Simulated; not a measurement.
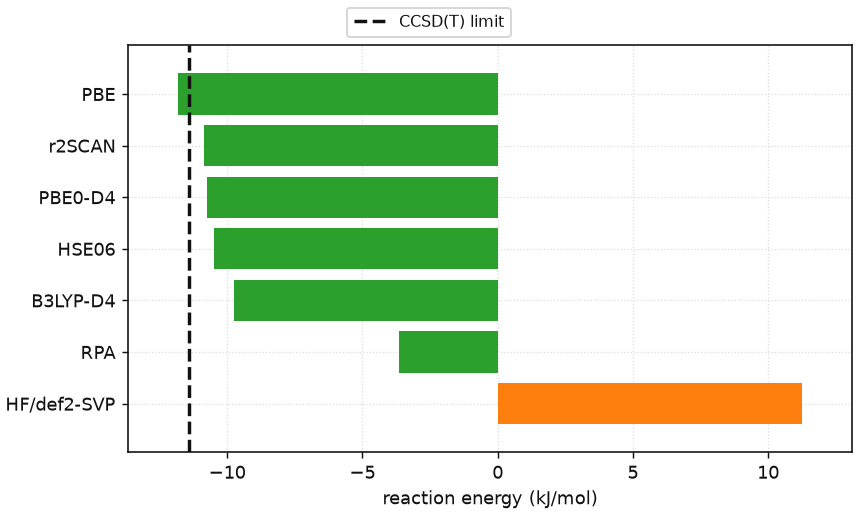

Electronic reaction energy of C₃H₁₀N₂ (CNCCN) + SiNH₃S (N[Si]S) [singlet] → CH₅NSSi (CS[Si]N) [singlet] + C₂H₈N₂ (NCCN) (SMILES in brackets) at several levels (functionals in def2-TZVPP unless a basis is named), isolated molecules at PBE0-D4 triple-zeta geometries, minima by their frequencies, no zero-point or thermal terms. The line is frozen-core CCSD(T) at the basis limit (MP2 extrapolated from triple and quadruple zeta, plus CCSD(T) less MP2 in a smaller set). RPA holds a correlation term that converges slowly with the basis, so part of the distance to the limit is basis error. No dispersion term is added to PBE, r2SCAN and HSE06. The distance of HF/def2-SVP to the limit includes basis error. The limit lies 4.6 kJ/mol from CCSD(T)/def2-TZVPP, so the line itself is uncertain by a part of that.

### Which level comes closest to the line (CCSD(T) limit), and which misses most?

Closest PBE (−11.8 kJ/mol), against −11.4 kJ/mol; farthest HF/def2-SVP (11.3 kJ/mol).

### What range do the values span, the line included?

From −11.8 kJ/mol (PBE) to 11.3 kJ/mol (HF/def2-SVP).

Note: one conformer of each flexible molecule.
